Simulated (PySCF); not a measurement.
**PBE0/def2-SVP run of C3H4Cl2 (2,3-dichloro-1-propene)**

Aim: the vertical ionisation energy of C3H4Cl2 (2,3-dichloro-1-propene) at PBE0/def2-SVP, from 2 runs. 

The results are computed with PySCF 2.14.0.

## Step 1: Starting point

C3H4Cl2: 9 atoms, total charge 0, spin state singlet. As SMILES, `C=C(Cl)CCl`. The shape is that of a GFN2-xTB optimisation. This is one conformer, not always the lowest.

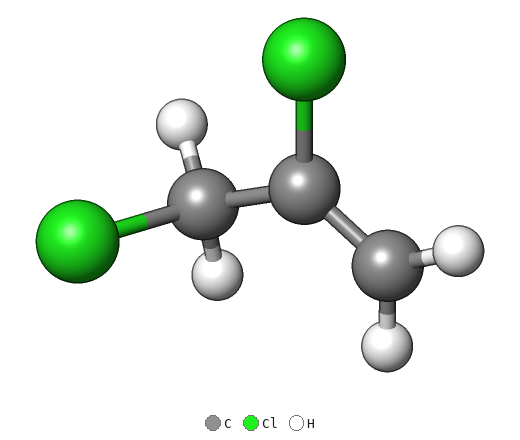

Viewed from a chosen angle; carbon grey, chlorine green, hydrogen white.

## Step 2: A single-point energy at PBE0/def2-SVP

File input.py:

```python
from pyscf import gto, dft

mol = gto.Mole()
mol.atom = '''
C     -0.373040     0.891640     1.054050
C      0.399730     0.183530     0.247650
Cl     2.110780     0.442940     0.200590
C     -0.086170    -0.852170    -0.706850
Cl    -0.110640    -0.171660    -2.369550
H      0.026520     1.641390     1.712370
H     -1.436910     0.734940     1.072110
H     -1.106230    -1.153910    -0.473800
H      0.575960    -1.716720    -0.736580
'''
mol.verbose = 3
mol.max_memory = 1860
mol.basis = 'def2-svp'
mol.build()

mf = dft.RKS(mol)
mf.xc = 'pbe0'
mf.conv_tol = 1e-10
mf.grids.level = 5
mf.kernel()
if not mf.converged:
    mf = mf.newton().run(mf.mo_coeff, mf.mo_occ)

e_tot = mf.e_tot
print('E = %.10f Eh' % e_tot)
```

Run with:

```bash
$ OMP_NUM_THREADS=1 python input.py
```

Output:

```text
converged SCF energy = -1036.27974198626
E = -1036.2797419863 Eh
```

Wall time 26 s (1 thread of Arm Neoverse V1, shared host); peak memory 0.51 GiB.

## Step 3: The doublet cation, same level

File run.py:

```python
from pyscf import gto, dft

system = gto.M(
    atom='''
C       -0.373040       0.891640       1.054050
C        0.399730       0.183530       0.247650
Cl       2.110780       0.442940       0.200590
C       -0.086170      -0.852170      -0.706850
Cl      -0.110640      -0.171660      -2.369550
H        0.026520       1.641390       1.712370
H       -1.436910       0.734940       1.072110
H       -1.106230      -1.153910      -0.473800
H        0.575960      -1.716720      -0.736580
''',
    verbose=3,
    basis='def2-svp',
    spin=1,
    charge=1,
    max_memory=1860,
)

calc0 = dft.UKS(system, xc='pbe0')
calc0.grids.level = 5
calc0.conv_tol = 1e-10
calc0.kernel()
if not calc0.converged:
    calc0 = calc0.newton().run(calc0.mo_coeff, calc0.mo_occ)

energy = calc0.e_tot
print(f'total energy: {energy:.8f} hartree')
```

Run with:

```bash
$ OMP_NUM_THREADS=1 python run.py
```

Output:

```text
converged SCF energy = -1035.92074877245  <S^2> = 0.75811973  2S+1 = 2.0081033
total energy: -1035.92074877 hartree
```

Run time: 76 s. Hardware: 1 thread of Arm Neoverse V1, shared host; peak memory 0.53 GiB.

## Step 4: Results

At PBE0/def2-SVP:

| quantity | value |
| --- | --- |
| singlet C3H4Cl2: total energy | -1036.27974 Eh |
| singlet C3H4Cl2: dipole moment | 2.20 D |
| singlet C3H4Cl2: HOMO energy | -7.58 eV |
| singlet C3H4Cl2: LUMO energy | -0.64 eV |
| singlet C3H4Cl2: HOMO–LUMO gap | 6.94 eV |
| doublet cation: total energy | -1035.92075 Eh |
| doublet cation: HOMO energy (highest over α and β) | -13.64 eV |
| doublet cation: LUMO energy (lowest over α and β) | -11.92 eV |
| doublet cation: ⟨S²⟩ | 0.758 |
| vertical ionisation energy (to the doublet cation) | 9.769 eV |

What this shows: Removing an electron at fixed nuclei costs 9.77 eV (943 kJ/mol). The negative HOMO energy of the first species, 7.58 eV, lies 2.19 eV below that difference.
